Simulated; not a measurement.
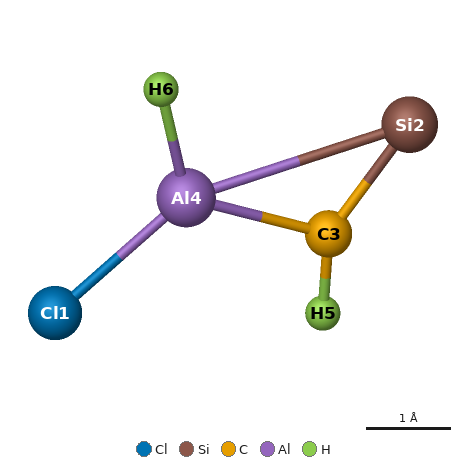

Orthographic view with a scale bar. Computed geometry: PBE0-D4/def2-TZVP optimisation. No frequency run is at hand to confirm it as a minimum.

Give an XYZ file in the frame of the picture: x to the right, y up, z towards the viewer, origin at the mean of the atomic positions.

```xyz
6
CH2AlClSi
Cl  -2.25  -1.21   0.05
Si   1.98   1.04  -0.06
C    1.01  -0.26  -0.49
Al  -0.69   0.17   0.33
H    0.94  -1.21  -1.02
H   -0.99   1.46   1.19
```

The PBE0-D4/def2-TZVP run behind this (6 atoms in its input) took 20 s on 2 threads of Intel Xeon Platinum 8375C. The host was shared, so the time is rough. The program was a development build.
